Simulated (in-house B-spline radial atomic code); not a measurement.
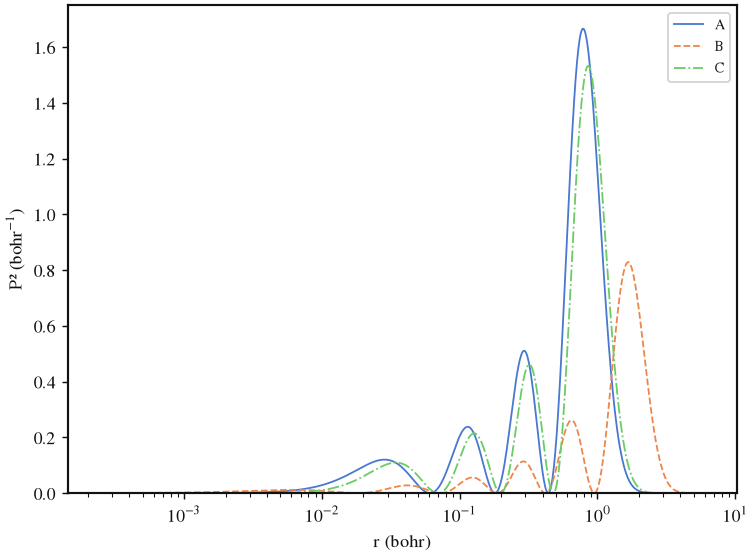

Po⁶⁺ (Z = 84, 78 electrons) in the configuration [Kr] 4d10 4f14 5s2 5p5 5d10 6s1 (5p1/2: 1, 5p3/2: 4). The calculation used an in-house B-spline radial code at this level: Dirac-Hartree-Fock, average of configuration, Fermi nucleus, basis-set limit.

```
Z = 84
electrons = 78.0
configuration = 1s2 2s2 2p6 3s2 3p6 3d10 4s2 4p6 4d10 4f14 5s2 5p-1 5p+4 5d10 6s1
hamiltonian = dirac
method = hf
spin_polarised = False
nucleus = fermi
rms_radius = 5.5628
mass_number = 209
atomic_mass = 208.982430361
speed_of_light = 137.035999084
```

The plot shows the radial probability densities P² (large components) of 6s, 5p1/2 and 5p3/2.

> Which curve belongs to which orbital?

A is 5p1/2; B is 6s; C is 5p3/2. 5p1/2: outer maximum at 0.788 bohr, ⟨r⟩ = 0.858 bohr, 3 nodes, eigenvalue −224.3 eV; 5p3/2: outer maximum at 0.858 bohr, ⟨r⟩ = 0.936 bohr, 3 nodes, eigenvalue −194.2 eV; 6s: outer maximum at 1.67 bohr, ⟨r⟩ = 1.79 bohr, 5 nodes, eigenvalue −84.2 eV.

The calculation behind this took 1.2 s of wall time on one thread (processor not recorded).
